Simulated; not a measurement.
# Simulated STM of CO2 on 2H-MoS2, top site, part 2 of 3

Wanted: filled- and empty-state images of CO2 on 2H-MoS2, top site.

Plane-wave DFT, PBE-D4, built-in PAW (the session's first sound run).

So far. Step 2 (Relaxing the slab): The gap is 1.64 eV.

## Step 3: Band densities for the images

This step: plane-wave DFT, PBE-D4, built-in PAW; Tersoff-Hamann images.

In the Tersoff-Hamann model the current follows the density of the states between the Fermi level and the bias, at the tip's place. That density is a faint tail, so the mesh is dense, empty bands are added and converged tightly, and narrow windows give the spectrum.

File input.yaml:

```yaml
crystal:
  lattice:
    - [9.54, 0.0, 0.0]
    - [-4.77, 8.2618823521, 0.0]
    - [0.0, 0.0, 23.3625977373]
  atoms:
    - { symbol: S, position: [0.11111111, 0.22222222, 0.3638294035] }
    - { symbol: S, position: [0.1111545599, 0.5557663595, 0.3639276108] }
    - { symbol: S, position: [0.1111661837, 0.8887675166, 0.3639335082] }
    - { symbol: S, position: [0.4445648274, 0.2221342646, 0.3638822722] }
    - { symbol: S, position: [0.4446117996, 0.5557663595, 0.3639276108] }
    - { symbol: S, position: [0.444451411, 0.8889028219, 0.364002132] }
    - { symbol: S, position: [0.7775694372, 0.2221342646, 0.3638822722] }
    - { symbol: S, position: [0.7778132212, 0.5556264424, 0.364005733] }
    - { symbol: S, position: [0.777601333, 0.8887675166, 0.3639335082] }
    - { symbol: Mo, position: [-0.0001151875, -0.000230375, 0.4304842794] }
    - { symbol: Mo, position: [-0.0002121618, 0.3334234596, 0.4304649531] }
    - { symbol: Mo, position: [3.66817e-05, 0.6666957537, 0.4306508848] }
    - { symbol: Mo, position: [0.3333463437, 8.67377e-05, 0.4306232655] }
    - { symbol: Mo, position: [0.3336356214, 0.3334234596, 0.4304649531] }
    - { symbol: Mo, position: [0.3333057266, 0.6666114533, 0.4306175449] }
    - { symbol: Mo, position: [0.666740394, 8.67377e-05, 0.4306232655] }
    - { symbol: Mo, position: [0.6666310444, 0.3332620888, 0.4305948941] }
    - { symbol: Mo, position: [0.666659072, 0.6666957537, 0.4306508848] }
    - { symbol: S, position: [0.1111664763, 0.2223329525, 0.4966866728] }
    - { symbol: S, position: [0.1110251624, 0.5553411645, 0.4972766153] }
    - { symbol: S, position: [0.1111009871, 0.8890189262, 0.4972809631] }
    - { symbol: S, position: [0.4444579663, 0.2223168324, 0.4972660965] }
    - { symbol: S, position: [0.4443160021, 0.5553411645, 0.4972766153] }
    - { symbol: S, position: [0.444463168, 0.888926336, 0.4972692389] }
    - { symbol: S, position: [0.7778588661, 0.2223168324, 0.4972660965] }
    - { symbol: S, position: [0.7777393139, 0.5554786279, 0.4972883] }
    - { symbol: S, position: [0.7779179391, 0.8890189262, 0.4972809631] }
    - { symbol: C, position: [0.1115205167, 0.2230410333, 0.6352333411] }
    - { symbol: O, position: [0.2342292042, 0.2230258082, 0.6353793707] }
    - { symbol: O, position: [0.988796604, 0.2230258082, 0.6353793707] }
kpoints:
  mp_grid: { grid: [6, 6, 1] }
hamiltonian:
  xc: pbe
  dispersion: d4
scf:
  occupations: { method: fermi_dirac, width: 0.05 }
  convergence: { dr2_threshold: 1.0e-09 }
  n_extra_bands: 42
efield:
  axis: 3
  dipole_correction: true
  ramp_position: 0.97
  ramp_width: 0.06
output:
  band_densities:
    - { e_range: [-1.2, 0] }
    - { e_range: [-2.0, 0] }
    - { e_range: [-2.8, 0] }
    - { e_range: [0, 1.2] }
    - { e_range: [0, 2.0] }
    - { e_range: [0, 2.8] }
    - { e_range: [-3.0, -2.8] }
    - { e_range: [-2.8, -2.6] }
    - { e_range: [-2.6, -2.4] }
    - { e_range: [-2.4, -2.2] }
    - { e_range: [-2.2, -2.0] }
    - { e_range: [-2.0, -1.8] }
    - { e_range: [-1.8, -1.6] }
    - { e_range: [-1.6, -1.4] }
    - { e_range: [-1.4, -1.2] }
    - { e_range: [-1.2, -1.0] }
    - { e_range: [-1.0, -0.8] }
    - { e_range: [-0.8, -0.6] }
    - { e_range: [-0.6, -0.4] }
    - { e_range: [-0.4, -0.2] }
    - { e_range: [-0.2, 0.0] }
    - { e_range: [0.0, 0.2] }
    - { e_range: [0.2, 0.4] }
    - { e_range: [0.4, 0.6] }
    - { e_range: [0.6, 0.8] }
    - { e_range: [0.8, 1.0] }
    - { e_range: [1.0, 1.2] }
    - { e_range: [1.2, 1.4] }
    - { e_range: [1.4, 1.6] }
    - { e_range: [1.6, 1.8] }
    - { e_range: [1.8, 2.0] }
    - { e_range: [2.0, 2.2] }
    - { e_range: [2.2, 2.4] }
    - { e_range: [2.4, 2.6] }
    - { e_range: [2.6, 2.8] }
    - { e_range: [2.8, 3.0] }
  band_residual_tolerance: 0.0001
  dos: { projected: true, e_range: [-5, 4] }
  write_potential: true
  write_density: true
  volumetric_format: npy
```

Launch:

```bash
> dft run input.yaml --threads 4 --pin off --max-ram 12288MiB --backend cpu --events-out ev --progress --plain --runs-dir out
```

Numbers of over 12 decimals in the logs are rounded to 6 here.

Log:

```text
[...]
Crystal: 30 atoms, lattice volume = 1841.402 Å³
Basis set: ecut = 420 eV, 35983 PW (Γ)
Bands: 167, of which v1, the nominal top of the filled ones, is band 125 counted from 1 (124 counted from 0)
Symmetry: 2 space group operations
[...]
k-points: 13 of 36 (time reversal used)
[...]
SCF iter   1: F=—  HF=-62259.263337 eV  |F-HF|=—  |Δ(HF+E_count)|=         —  Δρ=3.15e-3  dr2=1.10e-1  ethr=1.77e-3  p=-0.104 e·Å  D=-1.02e-2 V/Å  ΔV_dip=0.24 eV  dr2_dipole=3.51e-3  V_vac-E_F(+/−)=5.46/5.23 eV  ⟨swp⟩=7.1  Hψ=10343  notcnv=0  defer=58
[...]
SCF iter  14: F=-62259.331896 eV  HF=-62259.331896 eV  |F-HF|=7.64e-10  |Δ(HF+E_count)|=   4.63e-9  Δρ=1.64e-7  dr2=4.97e-10  ethr=1.00e-12  p=-0.003 e·Å  D=-2.65e-4 V/Å  ΔV_dip=0.01 eV  dr2_dipole=8.51e-12  V_vac-E_F(+/−)=5.09/5.08 eV  ⟨swp⟩=28.6  Hψ=11994  notcnv=0
SCF 1 converged in 14 iterations: F = -62259.331896 eV  dr2 = 4.97e-10
[...]
NSCF: frozen V_eff on 13 k-points
efield: sawtooth ramp at fractional position 0.9700 (kept from the solve that this one continues, or follows in the run), width 0.0600; the density the first Hamiltonian is built on has a dipole p = -0.003 e·Å; the dipole correction subtracts the counter field D = -2.65e-4 V/Å, which shifts the + side's vacuum level by +0.01 eV against the − side's; the planar-averaged density in the ramp window peaks in size at 2.6e-6 e/Å³
[...]
SCF converged after 14 iterations
Free energy (F): -62259.331896 eV
[...]
Internal energy: -62259.331896 eV  (E = F + TS)
E sigma→0 (E₀):  -62259.331896 eV
Entropy (-TS):   -0.000000 eV (-0.000 meV/atom)
Fermi energy:    -0.695525 eV
Dipole field:    D = -0.000264 V/Å  (p = -0.002685 e·Å, saw-weighted, corrected)
Work function:   Φ+ = 5.0871 eV   Φ− = 5.0810 eV
[...]
--- Band table (eV; the first three rows and the last of 13) ---
  k-point 0: bands = [... 121 lower, -2.5222, -1.5810, -1.5807, -1.5437, 0.0988, 0.0988, 0.6573, 0.6636, ... 38 higher]
  k-point 1: bands = [... 121 lower, -2.4012, -1.6789, -1.6789, -1.5653, 0.2235, 0.2236, 0.5702, 0.5727, ... 38 higher]
  k-point 2: bands = [... 121 lower, -2.1220, -1.8779, -1.8772, -1.6492, 0.4446, 0.4486, 0.4756, 0.4757, ... 38 higher]
  k-point 12: bands = [... 121 lower, -2.0530, -1.9952, -1.9087, -1.7541, 0.4610, 0.4912, 0.5865, 0.6271, ... 38 higher]
--- Band densities, each state counted as filled ---
  window                                       electrons  max residual (eV)  cut levels
  e_range: [-1.2, 0]                            4.166667             2.3e-6           0
  e_range: [-2, 0]                             22.166667             2.3e-6           0
  e_range: [-2.8, 0]                           43.833333             2.3e-6           0
  e_range: [0, 1.2]                             4.444444             2.5e-5           0
  e_range: [0, 2]                              37.888889             3.5e-5           0
  e_range: [0, 2.8]                            53.888889             6.5e-6           0
  e_range: [-3, -2.8]                           4.388889             1.6e-6           1
  e_range: [-2.8, -2.6]                         9.222222             2.1e-6           0
  e_range: [-2.6, -2.4]                         4.333333             1.4e-6           0
  e_range: [-2.4, -2.2]                         4.444444             2.0e-6           0
  e_range: [-2.2, -2]                           3.666667             1.6e-6           0
  e_range: [-2, -1.8]                           4.166667             1.6e-6           0
  e_range: [-1.8, -1.6]                         4.666667             1.8e-6           0
  e_range: [-1.6, -1.4]                         5.166667             2.1e-6           0
  e_range: [-1.4, -1.2]                         4.000000             2.2e-6           0
  e_range: [-1.2, -1]                           2.333333             2.3e-6           0
  e_range: [-1, -0.8]                           1.833333             1.0e-6           0
  e_range: [-0.8, -0.6]                         0.000000                  -           0
  e_range: [-0.6, -0.4]                         0.000000                  -           0
  e_range: [-0.4, -0.2]                         0.000000                  -           0
  e_range: [-0.2, 0]                            0.000000                  -           0
  e_range: [0, 0.2]                             0.000000                  -           0
  e_range: [0.2, 0.4]                           0.000000                  -           0
  e_range: [0.4, 0.6]                           0.000000                  -           0
  e_range: [0.6, 0.8]                           0.111111             2.5e-5           0
  e_range: [0.8, 1]                             0.666667             7.5e-6           0
  e_range: [1, 1.2]                             3.666667             1.8e-5           0
  e_range: [1.2, 1.4]                          11.500000             1.3e-5           0
  e_range: [1.4, 1.6]                           3.666667             1.9e-5           0
  e_range: [1.6, 1.8]                          11.000000             1.8e-5           0
  e_range: [1.8, 2]                             7.277778             3.5e-5           0
  e_range: [2, 2.2]                             3.444444             3.4e-5           0
  e_range: [2.2, 2.4]                           6.111111             2.8e-5           0
  e_range: [2.4, 2.6]                           4.000000             1.6e-5           0
  e_range: [2.6, 2.8]                           2.444444             4.0e-6           0
  e_range: [2.8, 3]                             2.666667             1.9e-6           0
```

Wall time 9 min (4 threads of Arm Neoverse V2, shared host); peak memory 8.8 GiB; 35 min of CPU time.

This step gave:

```
dipole along the normal  : -0.002685 e·Å
decay constant at -1.2 V : 1.308 Å⁻¹
decay constant at -2 V   : 1.369 Å⁻¹
decay constant at -2.8 V : 1.410 Å⁻¹
decay constant at +1.2 V : 1.141 Å⁻¹
decay constant at +2 V   : 1.048 Å⁻¹
decay constant at +2.8 V : 1.011 Å⁻¹
```

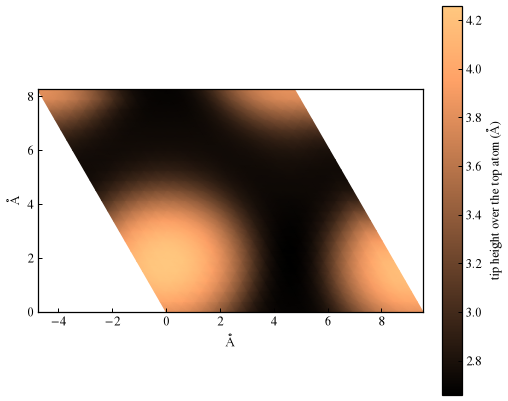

Tip height over the top atom over a1 and a2. Constant current at the density 3.990e-08 e/Å^3, sample bias +1.2 V. The cell is repeated, with its origin at the lower left corner.

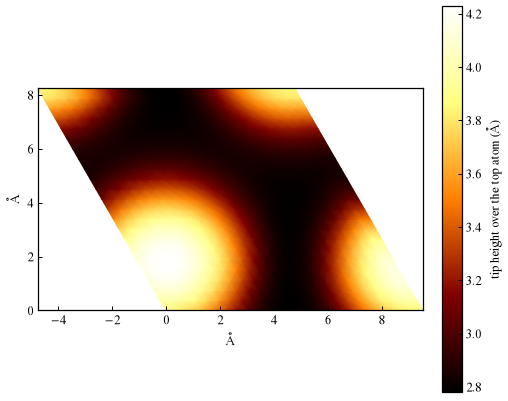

Tip height over the top atom over a1 and a2. Constant current at the density 5.947e-07 e/Å^3, sample bias +2 V. The cell is repeated, with its origin at the lower left corner.

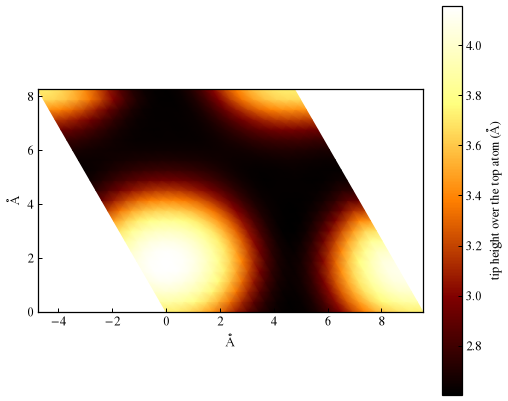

Tip height over the top atom over a1 and a2. Constant current at the density 6.154e-08 e/Å^3, sample bias -2.8 V. The cell is repeated, with its origin at the lower left corner.

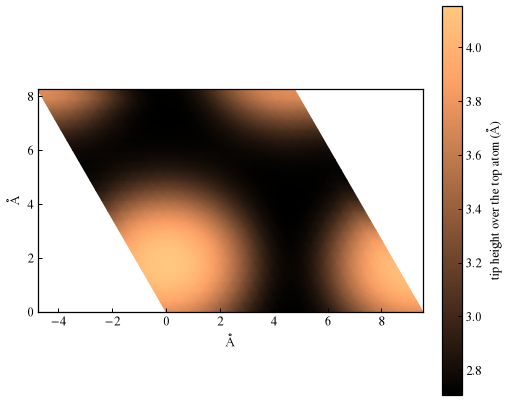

Tip height over the top atom over a1 and a2. Constant current at the density 4.107e-08 e/Å^3, sample bias -2 V. The cell is repeated, with its origin at the lower left corner.

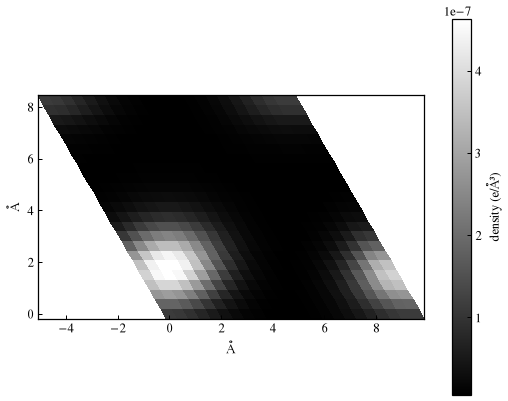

Density over a1 and a2. Constant height 3.5 Å over the top atom, sample bias -2.8 V. The cell is repeated, with its origin at the lower left corner.

Table of local density of states 4 A over the top atom by energy, zero at the Fermi level of the run, which the smearing sets inside the gap; values in e/(Å³ eV):

```tsv
energy (eV)	mean over the cell	over C (atom 28)	over O (atom 29)
-2.90	2.4e-9	1.9e-8	1.3e-8
-2.50	3.9e-9	3.2e-8	2.4e-8
-2.10	7.4e-9	5.8e-8	4.0e-8
-1.50	4.0e-9	3.1e-8	2.2e-8
-1.10	7.3e-9	4.6e-8	3.2e-8
-0.70	0	0	0
-0.30	0	0	0
-0.10	0	0	0
0.30	0	0	0
0.70	7.6e-13	8.7e-14	4.0e-12
1.10	6.3e-8	3.9e-7	2.8e-7
1.50	1.7e-7	7.9e-7	5.8e-7
2.10	8.5e-8	4.0e-7	3.0e-7
2.50	1.5e-7	7.7e-7	6.1e-7
2.90	1.4e-7	7.6e-7	6.0e-7
```

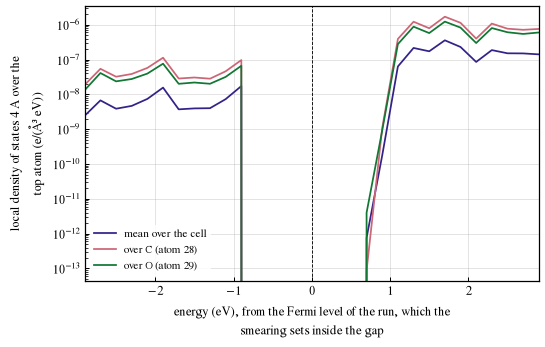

Local density of states 4 A over the top atom, plotted against energy.

States from 0 to 1.2 eV. Table of planar mean of the window's density by height over the top atom:

```tsv
height over the top atom (Å)	planar mean of the window's density (e/Å³)
1.50	3.2e-6
1.75	1.9e-6
2.00	1.1e-6
2.25	6.7e-7
2.50	3.9e-7
2.75	2.2e-7
3.00	1.3e-7
3.25	7.1e-8
3.50	4.0e-8
3.75	2.3e-8
4.00	1.3e-8
4.25	7.2e-9
4.50	4.1e-9
4.75	2.3e-9
5.00	1.3e-9
5.25	7.5e-10
5.50	4.3e-10
5.75	2.5e-10
6.00	1.5e-10
6.25	8.7e-11
6.50	5.4e-11
6.75	3.6e-11
7.00	2.6e-11
```

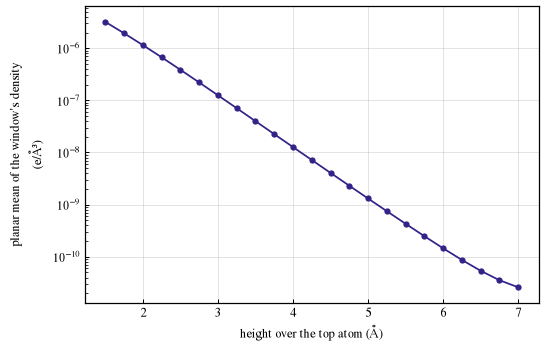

Planar mean of the window's density, plotted against height over the top atom.

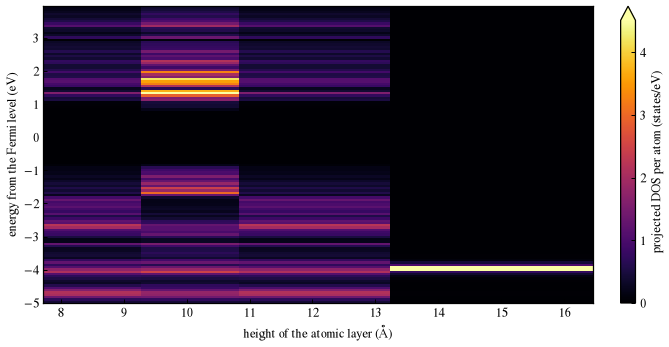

Projected DOS per atom over height of the atomic layer and energy from the Fermi level. Layers: S9 Mo9 S9 CO2 from below.

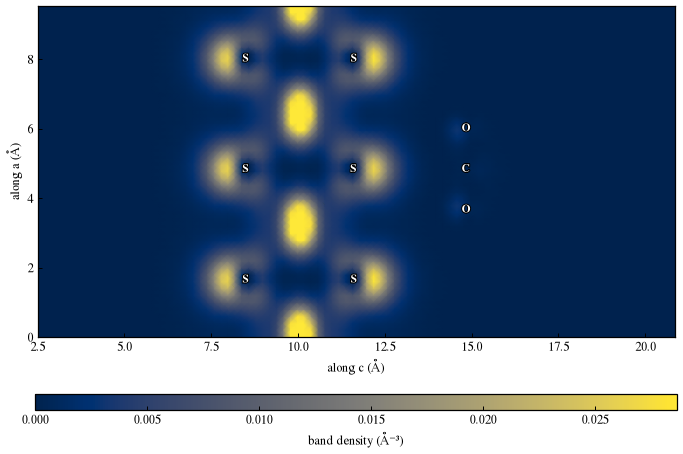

Band density in the ca plane at fractional y = 0.222, with atoms of S and C and O within 0.2 Å of it. The map starts off the cell's origin, so that atoms lie inside it. The far vacuum is left out of the map.

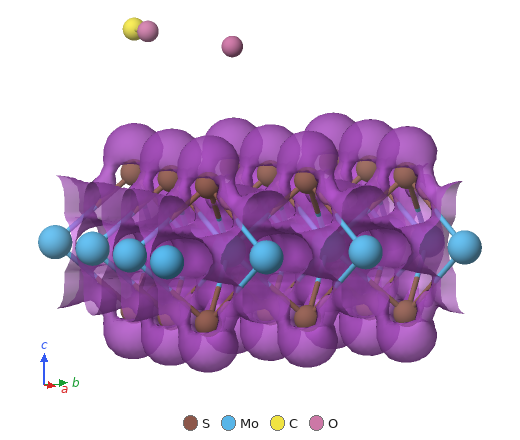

Surface of band density = 0.0098 Å⁻³, which holds about 70 % of the integral of its size. Bonds to atoms that aren't drawn are left out.

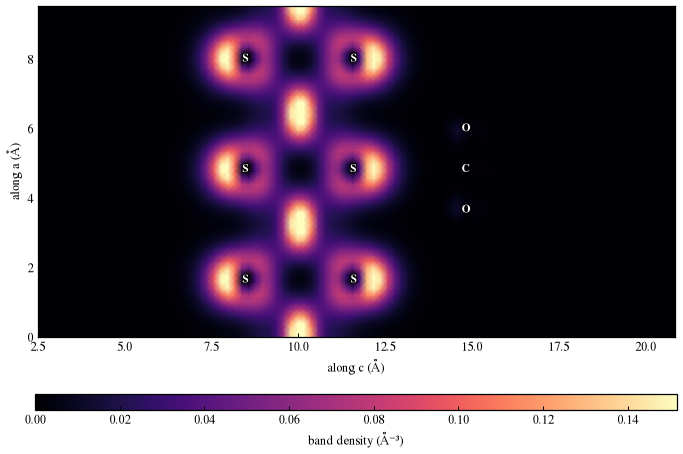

Band density in the ca plane at fractional y = 0.222, with atoms of S and C and O within 0.2 Å of it. The map starts off the cell's origin, so that atoms lie inside it. The far vacuum is left out of the map.

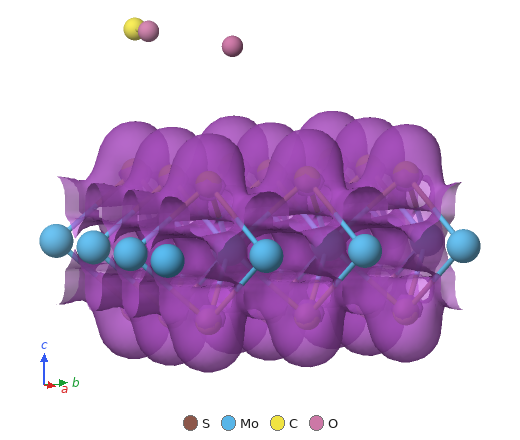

Surface of band density = 0.051 Å⁻³, which holds about 70 % of the integral of its size. Bonds to atoms that aren't drawn are left out.

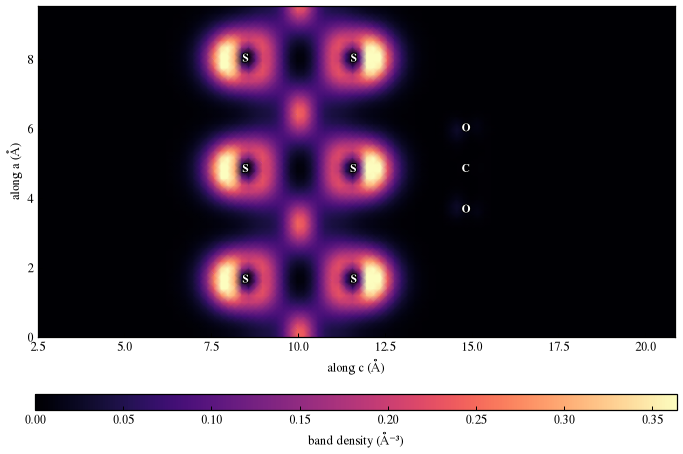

Band density in the ca plane at fractional y = 0.222, with atoms of S and C and O within 0.2 Å of it. The map starts off the cell's origin, so that atoms lie inside it. The far vacuum is left out of the map.

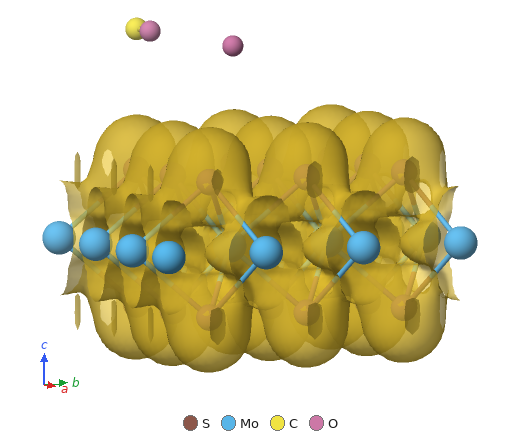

Surface of band density = 0.096 Å⁻³, which holds about 70 % of the integral of its size. Bonds to atoms that aren't drawn are left out.

Over the biases and setpoints the corrugation runs from 1.3 to 1.6 Å.

(Continued in part 3 of 3.)

[Logs are printed without paths, hosts, clocks, repeated set-up lines and the standing remarks that a program may print on its own settings, such as how far it seeks lower states.]

[Hosts, paths, dates, database ids (printed as entryN), source tags and the programs' standing remarks are cut or masked in the printed files.]
